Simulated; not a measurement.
A series of calculations on Si2H7S

### Relaxation

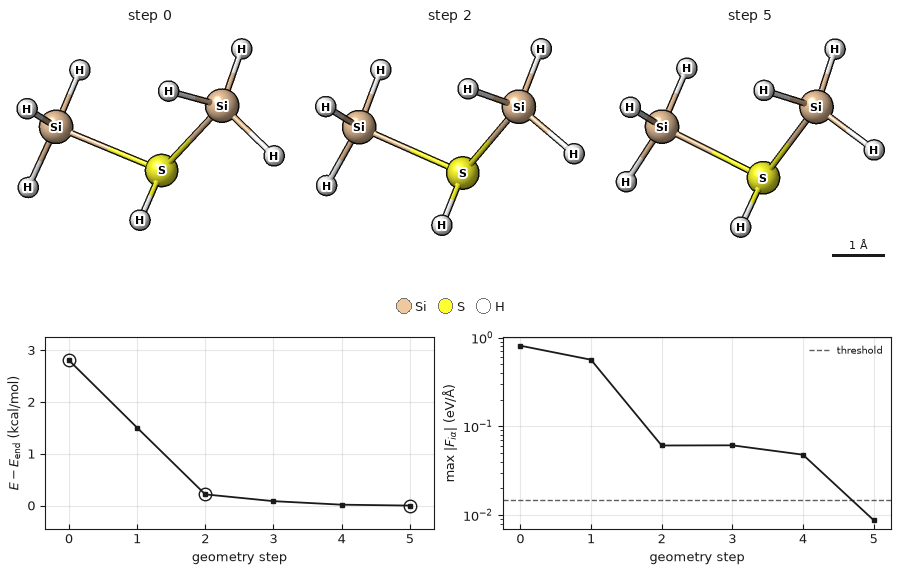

Frames of a relaxation of Si₂H₇S (charge +1), marked on the history of the run. A ball-and-stick model, seen at a tilt.

The run was meant to prepare an end point of a later path (torsion) calculation, from a guessed geometry; whether the relaxed structure still is that end point isn't judged here.

All numbers below come from an electronic-structure code, RKS r2SCAN-D4/6-31G*. Set-up: no spin polarisation; force threshold 0.015 eV/Å; at most 40 steps.

**What happens along the run?**

The largest moves after the best rigid fit, 0.16 Å, are those of H atoms. Largest moves by element: H 0.16 Å, S 0.15 Å, Si 0.14 Å. Near-neighbour distances that change, for instance: S–Si 2.306 → 2.268 Å, H–S 1.327 → 1.352 Å, H–Si 1.453 → 1.474 Å. Among the angles between lasting bonds that change: Si–S–Si 115.7° → 106.4°, S–Si–H 101.0° → 105.6°, S–Si–H 99.0° → 102.0°. The energy falls by 2.81 kcal/mol in 5 geometry steps. Largest force component: 0.81 eV/Å at the start, 0.0088 eV/Å at the end. From step 0 to 2: an H atom moves most (0.11 Å), energy −2.59 kcal/mol. From step 2 to 5: H atoms move most (0.15 Å), energy −0.22 kcal/mol.

### Relaxation

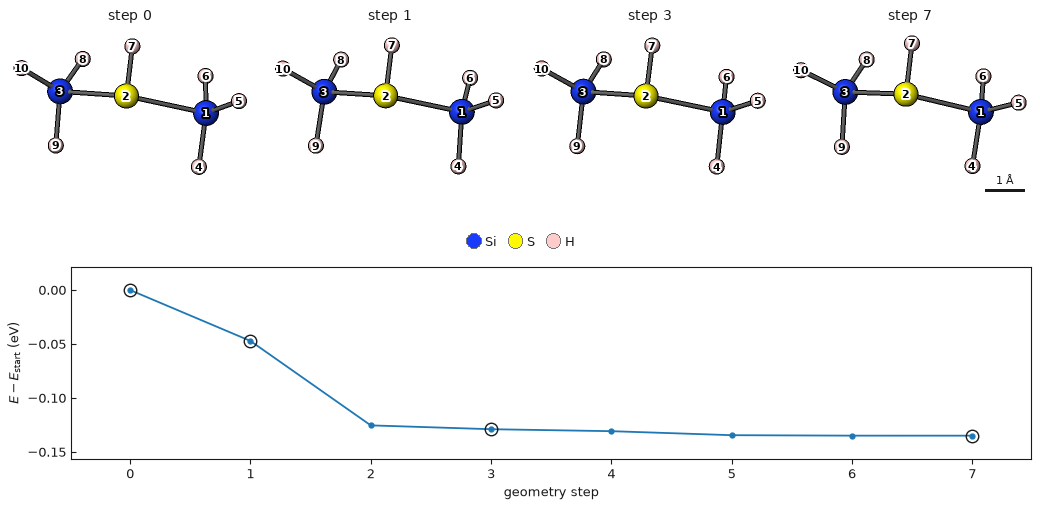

Frames of a relaxation of Si₂H₇S (charge +1), marked on the history of the run. A ball-and-stick model, seen from a free direction.

The run was meant to prepare an end point of a later path (torsion) calculation, from a guessed geometry; whether the relaxed structure still is that end point isn't judged here.

Method: RKS r2SCAN-D4/6-31G*. (no spin polarisation; force threshold 0.015 eV/Å; at most 40 steps)

**What happens along the run?**

Over 7 geometry steps the energy falls by 0.135 eV. The largest force component goes from 0.97 to 0.012 eV/Å. The largest move after the best rigid fit is that of H4, 0.18 Å. By element the largest moves are H 0.18 Å, S 0.15 Å, Si 0.14 Å. Some distances before and after: S2–Si3 2.306 → 2.268 Å, S2–H7 1.327 → 1.353 Å, Si1–H6 1.453 → 1.476 Å, Si1–H4 1.453 → 1.475 Å. Bond angles that change, for instance: Si1–S2–Si3 115.7° → 106.1°, S2–Si1–H6 98.7° → 105.6°, S2–Si3–H8 100.9° → 105.6°. From step 0 to 1: H6 moves most (0.17 Å), energy −0.047 eV. From step 1 to 3: H6 moves most (0.10 Å), energy −0.082 eV. From step 3 to 7: H9 moves most (0.12 Å), energy −0.006 eV.

| step | E − E(0), eV | largest force component, eV/Å |
| --- | --- | --- |
| 0 | 0.0000 | 0.9717 |
| 1 | -0.0472 | 0.8843 |
| 2 | -0.1254 | 0.1490 |
| 3 | -0.1289 | 0.0351 |
| 4 | -0.1307 | 0.0316 |
| 5 | -0.1344 | 0.0080 |
| 6 | -0.1349 | 0.0166 |
| 7 | -0.1349 | 0.0121 |

### Path

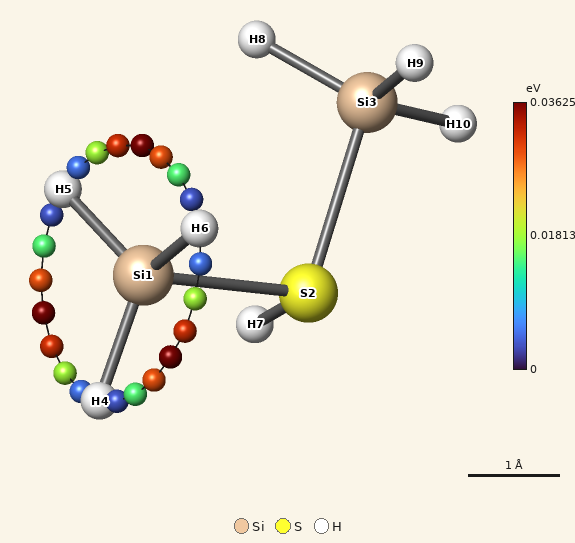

A search for the minimum-energy path of Si₂H₇S (charge +1) by the nudged elastic band. Images are numbered from 0 (start) to 8 (end). The start is drawn whole; smaller spheres mark the moving atoms (H) in the later images, joined by lines and coloured by the energy of the image relative to the start. Style: ball-and-stick. Shown from a free direction.

Computed with RKS r2SCAN-D4/6-31G*. Settings: 7 movable images; climbing image; force threshold 0.05 eV/Å; iteration limit 38; starting path through a guess of the saddle point.

Describe the path and its energy.

The motion is a rotation about the Si1–S2 bond by about 120°. No bond forms or breaks between the ends. Among the angles between lasting bonds that change up to the highest image: S2–Si1–H6 100.3° → 103.3°, S2–Si1–H5 105.6° → 103.1°. The barrier is about 0.036 eV in both directions, with image 4 at the top; the ends have the same energy. The band is converged. At the top, the vibrational analysis gives one imaginary mode (94i cm⁻¹), as a transition state must have.

The run took 3.8 min on 1 thread of Arm Neoverse V2, with other jobs on the host, peak memory 0.13 GiB.
